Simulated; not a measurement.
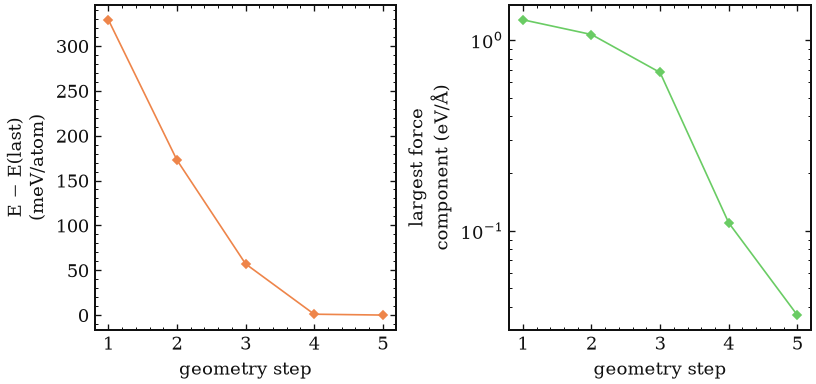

(Drawn from a calculation with the program.)

History of a geometry optimisation. The volume is held, while cell shape and atoms may move. A closing SCF on a freshly chosen basis isn't drawn.

```
crystal:
  lattice:
    - [4.3770258621, -1.0e-10, 0.0]
    - [-2.188512931, 3.7906155897, 0.0]
    - [0.0, 0.0, 7.061051155]
  atoms:
    - { symbol: Cm, position: [0.0, 0.0, 0.0], spin: 7.38 }
    - { symbol: As, position: [0.3333333333, 0.6666666667, 0.252] }
    - { symbol: As, position: [0.6666666667, 0.3333333333, 0.748] }
basis:
  ecutwfc: 420
  ecutrho_ratio: 4
kpoints:
  mp_grid: { grid: [6, 6, 4] }
hamiltonian:
  xc: pbesol
scf:
  occupations: { method: gaussian, width: 0.05 }
  lower_state_search: "off"
output:
  forces: true
  stress: true
  eigenvalues: true
  populations: true
magnetization:
  spin_polarized: true
relax:
  f_tol: 0.04
  max_steps: 40
  cell: { stress_tol: 0.4, fix: [volume] }
checkpoint:
  read: start.run
  write: ck
  compress: false
  write_wavefunctions: false
  write_every: 100000
```

Question: How did the optimisation end?

Answer: The optimisation met its thresholds at geometry 5, counting the start as the first. The energy fell by about 330 meV/atom from the first step to the last. The largest force component goes from about 1.3 eV/Å at the start to 0.036 eV/Å at the end. The cell changes shape at fixed volume (not drawn): a, b and c change by −1 %, −1 % and +1 %.

The electronic state followed here needn't be the lowest one.

Run time: a run of the PBEsol fixed-volume relaxation behind this (3 atoms in its input) needed 62 s of wall time on 4 threads of Arm Neoverse N1. Launch command: `dft run input.yaml --threads 4 --pin off --max-ram 4096MiB --backend cpu --events-out ev --progress --plain --runs-dir out`. The host was shared with other jobs. The program was a development build.
